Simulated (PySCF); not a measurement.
# Run report: GeH$_{2}$F, single-point calculation

The run: single-point calculation of GeH$_{2}$F, multiplicity 4, SMILES [F][GeH2]. Method and program: RPA/STO-3G, UHF (PySCF 2.14.0).

The geometry is that of the parent species in another charge or spin state. The geometry comes from this level: PBE0-D4/def2-TZVP.

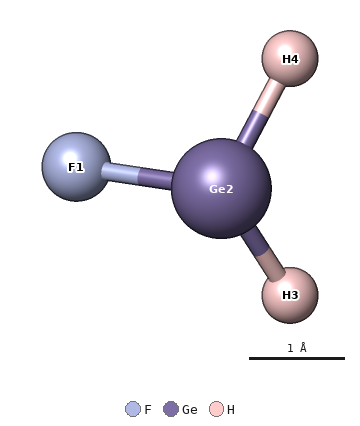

Figure 1. The input geometry (ball-and-stick view, seen at a tilt; atoms are numbered from 1 in the order of the input). Sticks mark near contacts.

**Input file (job.py)**
```python
from pyscf import gto
from pyscf.gw.urpa import URPA

molecule = gto.M(
    atom='''
F      0.261160    -1.106246     2.724985
Ge     0.577689    -0.421787    -0.485849
H     -2.038637    -0.997397    -1.666738
H      1.304667     2.411291    -0.610571
''',
    spin=3,
    unit='bohr',
    verbose=3,
    basis='sto-3g',
    charge=0,
    max_memory=1860,
)

calc0 = molecule.UHF()
calc0.conv_tol = 1e-10
calc0.kernel()
if not calc0.converged:
    calc0 = calc0.newton().run(calc0.mo_coeff, calc0.mo_occ)

rpa = URPA(calc0, frozen=10)
rpa.kernel()
e_exx = calc0.e_tot
e_final = e_exx + rpa.e_corr
print(f'total energy: {e_final:.8f} hartree')
```

Machine: 1 thread of AMD EPYC (Zen 3), 16 GiB of memory available, shared host.

Launch command:
```bash
OMP_NUM_THREADS=1 python job.py
```

**What the program printed**
```
WARN: HOMO -0.0369450288728262 >= LUMO -0.58719860601958

WARN: HOMO 0.168985408711056 >= LUMO 0.040459557889482

WARN: HOMO 0.0505054463965072 >= LUMO 0.0293254580027138

converged SCF energy = -2150.62367322258  <S^2> = 3.7552988  2S+1 = 4.0026485
E(URPA) = -2152.34499205856  E_corr = -0.0493609687031464  E_hf = -2152.29563108986
total energy: -2150.67303419 hartree
```

**Results in brief**

```tsv
quantity	value
outcome	converged
total energy	−2150.673034 hartree
SCF energy	−2150.623673 hartree
correlation energy	−0.049361 hartree
basis functions	25
⟨S²⟩	3.755
wall time	1.8 s
peak memory	0.12 GiB
```
